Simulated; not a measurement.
## Run report: Mn3CdCl, density-of-states calculation (part 1 of 2)

System: Mn3CdCl (Pm-3m, 5 atoms in the cell).
Method: DFT with HSE06, PAW plane waves, spin-polarised (unnamed code).

The structure is a generated one, with these elements put on the sites of a known structure type; it need not be a known phase. It belongs to a series of runs on one base structure; here: another self-consistent electronic state. Figures and captions count atoms from 1; the log counts them from 0 in places.

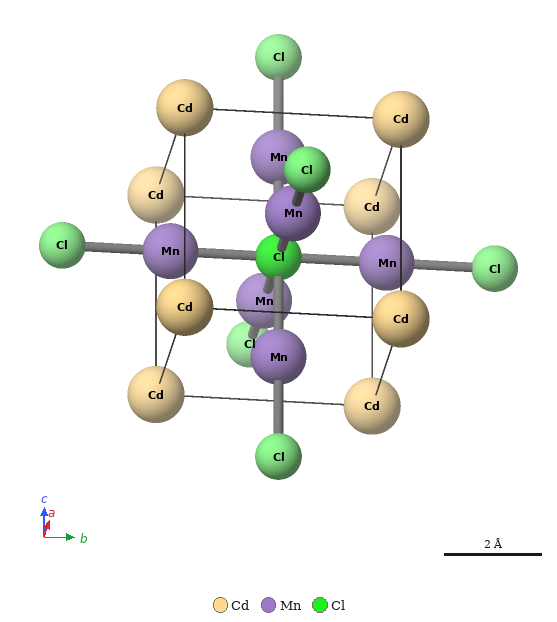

Fig. 1: The structure (ball-and-stick view of the cell of the calculation, seen at an oblique angle; neighbours outside the cell are drawn fainter).

### The input
```yaml
crystal:
  lattice:
    - [4.53487429, 0.0, 0.0]
    - [0.0, 4.53487429, 0.0]
    - [0.0, 0.0, 4.53487429]
  atoms:
    - { symbol: Cd, position: [0.0, 0.0, 0.0] }
    - { symbol: Mn, position: [0.0, 0.5, 0.5], spin: 3.76 }
    - { symbol: Mn, position: [0.5, 0.0, 0.5], spin: 3.76 }
    - { symbol: Mn, position: [0.5, 0.5, 0.0], spin: 3.76 }
    - { symbol: Cl, position: [0.5, 0.5, 0.5] }
kpoints:
  mp_grid: { grid: [2, 2, 2], shift: [0, 0, 0] }
magnetization:
  spin_polarized: true
scf:
  occupations: { method: fermi_dirac }
hamiltonian:
  pseudopotentials: { kind: paw }
  xc: hse06
basis:
  ecutwfc: 420
  fft_grid_basis: typed
output:
  forces: true
  stress: true
  eigenvalues: true
  bader: true
  populations: true
  elf: true
  write_potential: true
  volumetric_format: npy
  dos:
    e_range: [-12, 8]
    de: 0.05
    projected: { site_lists: { Cd: [Cd], Cl: [Cl], Mn: [Mn] } }
    method: { smearing: { sigma: 0.1, scheme: gaussian } }
  write_density: true
```

Launch command:
```bash
dft run input.yaml --threads 2 --pin off --max-ram 5120MiB --backend cpu --events-out ev --progress --plain --runs-dir out
```

### What the program printed
```
Warning: output.stress: scf.convergence.dr2_threshold = 1e-7 eV (the SCF's general default) is looser than the 5e-10 eV advised for a printed stress (1e-10 eV for each atom of the cell: 5). What an SCF threshold leaves in a stress goes as its square root, and in the free energy as the threshold itself, and one threshold admits the most on a small cell: of the crystals measured, under no hybrid functional and no lock of the moments, on runs that ended without the residual-converged pass, on stresses that held no estimate of that error, the worst erred by over 100 MPa in a component at 1e-7 eV an atom and by under 5 at 1e-10. Set scf.convergence.dr2_threshold to 5e-10 eV or tighter. The threshold is an SCF's pass mark: one that does not reach it within its budget of iterations ends unconverged, or closes short of it on a stop that the run arms, and scf.convergence.dr2_threshold's page says what that costs each kind of run
Warning: output.stress: scf.exx.energy_threshold = 1e-6 eV is looser than the 5e-8 eV advised for a stress under a hybrid functional (1e-8 eV for each atom of the cell: 5). Every SCF of the exchange loop can meet its threshold on dr2 while the loop round them stops early: no threshold on dr2 bounds what that leaves in the stress. Set scf.exx.energy_threshold to 5e-8 eV or tighter. The threshold is the loop's pass mark: a loop that does not reach it within its budget of cycles ends unconverged, and scf.exx.energy_threshold's page has the law
exact exchange: scf.exx.singularity resolves to wigner_seitz, which cuts the screened interaction at the faces of the exchange supercell's Wigner-Seitz cell, so that each pair interacts once, at the shortest of its separations (the periodic images that this leaves out come, for a point-like exchange hole, to about 0.019 eV on a filled level). The cut falls within the interaction's reach, and what an exchange supercell this small leaves in the energy, the band gaps and, where it is computed, the pressure is not bounded here. The exchange supercell (the smallest cell that an SCF of this deck is solved on times the 2×2×2 mesh of the exchange sum) has its nearest image at L = 9.07 Å, 1.89 times the interaction's range 1/ω = 4.81 Å. A denser mesh of the exchange sum (kpoints.mp_grid; where a k-mesh is refused, the cell repeated along its short axes), shrinks what is left. The k-mesh (kpoints.mp_grid) can leave an error of its own, as it does under a semilocal functional: two runs of this structure under PBE, one on that k-mesh and one on a denser one or on the cell repeated (per cell), show about how large it is in the energy; in a metal the hybrid's can be larger than they show. Converge the k-mesh under the hybrid itself. See scf.exx.q_mesh
Engine: dft, aarch64-unknown-linux-gnu
Pseudopotentials: kind: paw
Pseudopotential: Cd, paw, valence charge 20, recommended cutoff 420 eV (normal), Cd.paw
Pseudopotential: Mn, paw, valence charge 15, recommended cutoff 420 eV (normal), Mn.paw
Pseudopotential: Cl, paw, valence charge 7, recommended cutoff 420 eV (normal), Cl.paw
Functional definition: HSE06
  parameter a = 0.25
  parameter omega = 0.11/bohr
  exchange = pbe_x - a*pbe_x_sr(omega) + a*exact_x_sr(omega)
  correlation = pbe_c
Crystal: 5 atoms, lattice volume = 93.260 Å³
Basis set: ecut = 420 eV, 1839 PW (Γ), exchange–correlation on 64×64×64 points (8 copies of the dense FFT grid, shifted against one another)
Bands: 50, of which v1, the nominal top of the filled ones, is band 36 counted from 1 (35 counted from 0)
Symmetry: 48 space group operations
Space group: Pm-3m (ITA 221), of the structure as read, at distance tolerance 4.5e-5 Å
Magnetic group: BNS 221.92 (UNI 1594), of the structure as read, at distance tolerance 4.5e-5 Å
k-points: 4 of 8
Non-local potential: Cd, projectors of the file, l = 0: 3, l = 1: 2, l = 2: 2, l = 3: 1
Non-local potential: Mn, projectors of the file, l = 0: 3, l = 1: 2, l = 2: 3, l = 3: 1
Non-local potential: Cl, projectors of the file, l = 0: 2, l = 1: 2, l = 2: 2
PAW form: soft (Blöchl's): semilocal exchange-correlation on the pseudo side does not see the compensation charge
PAW frozen core: Cd, regenerated for the run's functional, and the local potential with it (the file was generated under x = pbe(κ = 0.804, μ = 0.2195149727645171), c = pbe(β = 0.06672455060314922))
PAW frozen core: Mn, regenerated for the run's functional, and the local potential with it (the file was generated under x = pbe(κ = 0.804, μ = 0.2195149727645171), c = pbe(β = 0.06672455060314922))
PAW frozen core: Cl, regenerated for the run's functional, and the local potential with it (the file was generated under x = pbe(κ = 0.804, μ = 0.2195149727645171), c = pbe(β = 0.06672455060314922))
PAW one-centre angular grid: Cd, 590 points (default); XC on 64 Gauss nodes
PAW one-centre angular grid: Mn, 590 points (default); XC on 64 Gauss nodes
PAW one-centre angular grid: Cl, 110 points (default); XC on 64 Gauss nodes
Initial density: superposition of atomic densities (chi_scale 0.1, normalization cell, long waves kept (reshape's long-wave potential 0.02 eV rms))
Starting moments: Σ|m| = 11.28 μB on 3 of 5 sites
Initial wavefunctions: pseudopotential atomic-orbital guess
Functional: x = pbe(κ = 0.804, μ = 0.2195149727645171), c = pbe(β = 0.06672455060314922), warm-up for x = pbe(κ = 0.804, μ = 0.2195149727645171) + 0.25 (exact − pbe) at short range (hse, ω = 0.20786987370883472 Å⁻¹), c = pbe(β = 0.06672455060314922); HSE06 as pw.x's `hse` composes it (authors' and Libxc's form: `xc: wpbeh`)
iter 1 solved again at ethr=4.60e-2 eV; its pass at ethr=1.00e-1 eV (dr2=3.31e1 eV) is discarded
SCF iter   1: F=—  HF=-21033.182629 eV  |F-HF|=—  |Δ(HF+E_count)|=         —  Δρ=1.01e-1 (↑8.44e-2 ↓1.01e-1)  dr2=3.23e1  dr2_m=2.00e-1  M=10.300 μB ∫|m|=10.386 μB  β_m=0.30  ethr=4.60e-2  ⟨swp⟩=3.0  Hψ=1916  notcnv=0
preconditioner: auto → Kerker (q_TF=auto, 2.613 Å⁻¹)  [metal: Δε(μ)=0.114 eV  Ē_g=8.704 eV  σ=0.100 eV  W_gap=0.26  n_scr=26 (ndim 8)  ℏωp=24.3 eV  f_vac=0.000  D(μ)=8.38/eV (n_scr^D=92)]
spin=Collinear: Kerker preconditioning applied to the charge; magnetization (m = ρ↑ − ρ↓) channel mixes plain (no charge-response kernel on spin).
SCF iter   2: F=—  HF=-21028.345631 eV  |F-HF|=—  |Δ(HF+E_count)|=    4.84e0  Δρ=3.18e-2 (↑3.18e-2 ↓2.57e-2)  dr2=4.43e0  dr2_m=1.33e-1  M=10.526 μB ∫|m|=10.950 μB  β_m=1.00  ethr=4.49e-2  ⟨swp⟩=2.9  Hψ=820  notcnv=0
SCF iter   3: F=—  HF=-21028.064434 eV  |F-HF|=—  |Δ(HF+E_count)|=   2.81e-1  Δρ=1.42e-2 (↑1.42e-2 ↓1.23e-2)  dr2=1.13e0  dr2_m=1.67e-2  M=10.607 μB ∫|m|=11.208 μB  β_m=1.00  ethr=6.15e-3  ⟨swp⟩=5.1  Hψ=972  notcnv=0  defer=3
iter 4 solved again at ethr=1.56e-4 eV; its pass at ethr=1.58e-3 eV (dr2=1.12e-1 eV) is discarded
SCF iter   4: F=—  HF=-21027.837599 eV  |F-HF|=—  |Δ(HF+E_count)|=   2.27e-1  Δρ=8.27e-3 (↑8.27e-3 ↓5.01e-3)  dr2=1.12e-1  dr2_m=1.80e-2  M=10.757 μB ∫|m|=11.368 μB  β_m=1.00  ethr=1.56e-4  ⟨swp⟩=2.4  Hψ=1755  notcnv=0  defer=3
SCF iter   5: F=—  HF=-21027.820725 eV  |F-HF|=—  |Δ(HF+E_count)|=   1.69e-2  Δρ=3.84e-3 (↑3.69e-3 ↓3.84e-3)  dr2=7.57e-2  dr2_m=1.69e-4  M=10.781 μB ∫|m|=11.399 μB  β_m=1.00  ethr=1.55e-4  ⟨swp⟩=4.0  Hψ=855  notcnv=0  defer=2
SCF iter   6: F=—  HF=-21027.816247 eV  |F-HF|=—  |Δ(HF+E_count)|=   4.48e-3  Δρ=1.62e-3 (↑1.62e-3 ↓1.41e-3)  dr2=8.67e-3  dr2_m=5.30e-4  M=10.751 μB ∫|m|=11.380 μB  β_m=0.30  ethr=1.05e-4  ⟨swp⟩=3.6  Hψ=887  notcnv=0  defer=1
Mixer restart at iter 6: flushing history
spin-set hold released at iteration 6 (site moments contracting): the magnetisation degrees of freedom join the quasi-Newton model from the next iteration; the mixer history was flushed
SCF iter   7: F=—  HF=-21027.828302 eV  |F-HF|=—  |Δ(HF+E_count)|=   1.21e-2  Δρ=1.33e-3 (↑9.70e-4 ↓1.33e-3)  dr2=3.43e-3  dr2_m=3.92e-4  M=10.743 μB ∫|m|=11.373 μB  β_m=0.65  ethr=1.20e-5  ⟨swp⟩=3.4  Hψ=776  notcnv=0  defer=1
SCF iter   8: F=—  HF=-21027.842217 eV  |F-HF|=—  |Δ(HF+E_count)|=   1.39e-2  Δρ=1.24e-3 (↑1.24e-3 ↓2.92e-4)  dr2=1.50e-3  dr2_m=3.25e-4  M=10.718 μB ∫|m|=11.355 μB  β_m=0.59  ethr=4.76e-6  ⟨swp⟩=3.1  Hψ=997  notcnv=0
SCF iter   9: F=—  HF=-21027.841834 eV  |F-HF|=—  |Δ(HF+E_count)|=   3.83e-4  Δρ=5.39e-4 (↑2.60e-4 ↓5.39e-4)  dr2=3.09e-4  dr2_m=7.62e-5  M=10.713 μB ∫|m|=11.350 μB  β_m=0.79  ethr=2.09e-6  ⟨swp⟩=4.1  Hψ=901  notcnv=0
SCF iter  10: F=—  HF=-21027.841844 eV  |F-HF|=—  |Δ(HF+E_count)|=   9.82e-6  Δρ=2.78e-4 (↑2.78e-4 ↓1.28e-4)  dr2=5.28e-5  dr2_m=2.52e-5  M=10.705 μB ∫|m|=11.343 μB  β_m=0.81  ethr=4.29e-7  ⟨swp⟩=4.0  Hψ=810  notcnv=0
SCF iter  11: F=—  HF=-21027.841853 eV  |F-HF|=—  |Δ(HF+E_count)|=   9.68e-6  Δρ=1.88e-4 (↑1.88e-4 ↓4.48e-5)  dr2=3.06e-5  dr2_m=7.65e-6  M=10.702 μB ∫|m|=11.340 μB  β_m=0.91  ethr=7.34e-8  ⟨swp⟩=3.0  Hψ=772  notcnv=0
SCF iter  12: F=—  HF=-21027.841852 eV  |F-HF|=—  |Δ(HF+E_count)|=   1.04e-6  Δρ=2.66e-5 (↑2.43e-5 ↓2.66e-5)  dr2=1.04e-6  dr2_m=3.04e-7  M=10.698 μB ∫|m|=11.337 μB  β_m=0.87  ethr=4.25e-8  ⟨swp⟩=3.6  Hψ=774  notcnv=0
SCF iter  13: F=—  HF=-21027.841852 eV  |F-HF|=—  |Δ(HF+E_count)|=   2.13e-7  Δρ=1.18e-5 (↑9.01e-6 ↓1.18e-5)  dr2=6.56e-7  dr2_m=1.09e-8  M=10.698 μB ∫|m|=11.337 μB  β_m=0.93  ethr=1.44e-9  ⟨swp⟩=4.2  Hψ=976  notcnv=0
SCF iter  14: F=—  HF=-21027.841852 eV  |F-HF|=—  |Δ(HF+E_count)|=   1.13e-7  Δρ=4.99e-6 (↑4.99e-6 ↓1.99e-6)  dr2=5.70e-8  dr2_m=4.11e-9  M=10.698 μB ∫|m|=11.337 μB  β_m=0.97  ethr=9.11e-10  ⟨swp⟩=3.1  Hψ=729  notcnv=0
SCF iter  15: F=—  HF=-21027.841852 eV  |F-HF|=—  |Δ(HF+E_count)|=   4.22e-9  Δρ=2.64e-6 (↑2.64e-6 ↓1.69e-6)  dr2=1.47e-8  dr2_m=3.26e-10  M=10.698 μB ∫|m|=11.337 μB  β_m=0.98  ethr=7.91e-11  ⟨swp⟩=4.0  Hψ=851  notcnv=0
SCF iter  16: F=-21027.841852 eV  HF=-21027.841852 eV  |F-HF|=7.64e-11  |Δ(HF+E_count)|=   1.80e-9  Δρ=2.18e-7 (↑1.70e-7 ↓2.18e-7)  dr2=1.31e-10  dr2_m=2.51e-12  M=10.698 μB ∫|m|=11.337 μB  ethr=2.04e-11  ⟨swp⟩=3.8  Hψ=752  notcnv=0
SCF 1 converged in 16 iterations: F = -21027.841852 eV  dr2 = 1.31e-10
  greatest PAW one-centre occupation: 1.003 electrons in one spin orbital (limit 2), on the Mn atom at site 2 (counted from 0), in its partial waves of l = 1
Initial density: handed on by an earlier stage of this run
Starting moments: Σ|m| = 11.28 μB on 3 of 5 sites; this step starts from the density that it was given
Initial wavefunctions: those handed on with the density
Functional: x = pbe(κ = 0.804, μ = 0.2195149727645171) + 0.25 (exact − pbe) at short range (hse, ω = 0.20786987370883472 Å⁻¹), c = pbe(β = 0.06672455060314922); HSE06 as pw.x's `hse` composes it (authors' and Libxc's form: `xc: wpbeh`)
Exchange kernel: α = 0.2500, screened, ω = 0.2079 Å⁻¹, Wigner–Seitz truncation, v(0) = 854.3196 eV·Å³, q-mesh 2×2×2, nearest image of the exchange supercell L = 9.07 Å, pair-density grid 24×24×24, without the augmentation charges, whose exchange is taken in its separable form by FFT convolution over the k-point mesh (sized by the pseudopotential files, 32×32×32 at the most), smooth part of the exact exchange by density-matrix convolution
Frozen-core exchange: fock
iter 1 solved again at ethr=1.18e-4 eV; its pass at ethr=1.00e-1 eV (dr2=8.53e-2 eV) is discarded
SCF iter   1: F=—  HF=-21030.342441 eV  |F-HF|=—  |Δ(HF+E_count)|=         —  Δρ=2.74e-2 (↑2.57e-2 ↓2.74e-2)  dr2=1.37e-1  dr2_m=5.93e-1  M=11.428 μB ∫|m|=12.364 μB  β_m=0.30  ethr=1.18e-4  ⟨swp⟩=5.0  Hψ=1948  notcnv=0
Mixer restart at iter 1: flushing history
preconditioner: auto → none  [insulator: Δε(μ)=0.461 eV  Ē_g=11.418 eV  σ=0.100 eV  W_gap=0.67  n_scr=26 (ndim 8)  ℏωp=24.3 eV  f_vac=0.000  D(μ)=1.28/eV (n_scr^D=6)]
SCF iter   2: F=—  HF=-21030.365884 eV  |F-HF|=—  |Δ(HF+E_count)|=   2.34e-2  Δρ=2.10e-2 (↑2.10e-2 ↓1.77e-2)  dr2=6.88e-2  dr2_m=3.18e-1  M=11.399 μB ∫|m|=12.377 μB  β_m=0.30  ethr=1.10e-4  ⟨swp⟩=3.2  Hψ=891  notcnv=0
SCF iter   3: F=—  HF=-21030.389182 eV  |F-HF|=—  |Δ(HF+E_count)|=   2.33e-2  Δρ=1.47e-2 (↑1.47e-2 ↓1.32e-2)  dr2=6.22e-2  dr2_m=1.65e-1  M=11.401 μB ∫|m|=12.397 μB  β_m=0.65  ethr=1.64e-5  ⟨swp⟩=3.4  Hψ=792  notcnv=0
SCF iter   4: F=—  HF=-21030.419693 eV  |F-HF|=—  |Δ(HF+E_count)|=   3.05e-2  Δρ=2.55e-3 (↑2.55e-3 ↓8.88e-4)  dr2=7.25e-2  dr2_m=6.93e-4  M=11.409 μB ∫|m|=12.451 μB  β_m=0.49  ethr=5.41e-6  ⟨swp⟩=4.2  Hψ=1048  notcnv=0
SCF iter   5: F=—  HF=-21030.768645 eV  |F-HF|=—  |Δ(HF+E_count)|=   3.49e-1  Δρ=8.03e-3 (↑8.03e-3 ↓4.85e-3)  dr2=1.07e-2  dr2_m=3.47e-2  M=11.503 μB ∫|m|=12.673 μB  β_m=0.49  ethr=5.41e-6  ⟨swp⟩=5.5  Hψ=1268  notcnv=0
SCF iter   6: F=—  HF=-21030.771690 eV  |F-HF|=—  |Δ(HF+E_count)|=   3.05e-3  Δρ=5.38e-4 (↑5.12e-4 ↓5.38e-4)  dr2=3.48e-3  dr2_m=1.68e-4  M=11.504 μB ∫|m|=12.694 μB  β_m=0.75  ethr=5.41e-6  ⟨swp⟩=3.8  Hψ=1032  notcnv=0
SCF iter   7: F=—  HF=-21030.794127 eV  |F-HF|=—  |Δ(HF+E_count)|=   2.24e-2  Δρ=1.86e-3 (↑1.86e-3 ↓1.21e-3)  dr2=6.17e-4  dr2_m=1.93e-3  M=11.511 μB ∫|m|=12.745 μB  β_m=0.75  ethr=1.77e-7  ⟨swp⟩=5.5  Hψ=1362  notcnv=0
SCF iter   8: F=—  HF=-21030.794534 eV  |F-HF|=—  |Δ(HF+E_count)|=   4.07e-4  Δρ=2.05e-4 (↑1.62e-4 ↓2.05e-4)  dr2=3.52e-4  dr2_m=6.87e-6  M=11.511 μB ∫|m|=12.751 μB  β_m=0.67  ethr=1.77e-7  ⟨swp⟩=4.2  Hψ=1120  notcnv=0
SCF iter   9: F=—  HF=-21030.794504 eV  |F-HF|=—  |Δ(HF+E_count)|=   3.03e-5  Δρ=1.12e-4 (↑1.12e-4 ↓8.42e-5)  dr2=2.56e-4  dr2_m=3.76e-6  M=11.511 μB ∫|m|=12.750 μB  β_m=0.63  ethr=1.77e-7  ⟨swp⟩=4.0  Hψ=862  notcnv=0
Mixer restart at iter 9: flushing history
SCF iter  10: F=-21030.795996 eV  HF=-21030.796019 eV  |F-HF|=2.30e-5  |Δ(HF+E_count)|=   1.52e-3  Δρ=4.95e-4 (↑4.95e-4 ↓3.02e-4)  dr2=7.95e-5  dr2_m=1.27e-4  M=11.512 μB ∫|m|=12.763 μB  ethr=3.24e-8  ⟨swp⟩=5.4  Hψ=1213  notcnv=0
SCF 2 stopped early in 10 iterations: F = -21030.795996 eV  dr2 = 7.95e-5
  greatest PAW one-centre occupation: 1.006 electrons in one spin orbital (limit 2), on the Mn atom at site 3 (counted from 0), in its partial waves of l = 1
hybrid outer 1: dexx = +4.771e-1 eV, tail = 1.68e-3 eV
Exchange kernel: α = 0.2500, screened, ω = 0.2079 Å⁻¹, Wigner–Seitz truncation, v(0) = 854.3196 eV·Å³, q-mesh 2×2×2, nearest image of the exchange supercell L = 9.07 Å, pair-density grid 24×24×24, without the augmentation charges, whose exchange is taken in its separable form by FFT convolution over the k-point mesh (sized by the pseudopotential files, 32×32×32 at the most), smooth part of the exact exchange by density-matrix convolution
Frozen-core exchange: fock
```

Timing: the unnamed-code run behind this (5 atoms in its input) needed 39 s of wall time on 2 threads (processor not recorded). The unnamed code was a development build.
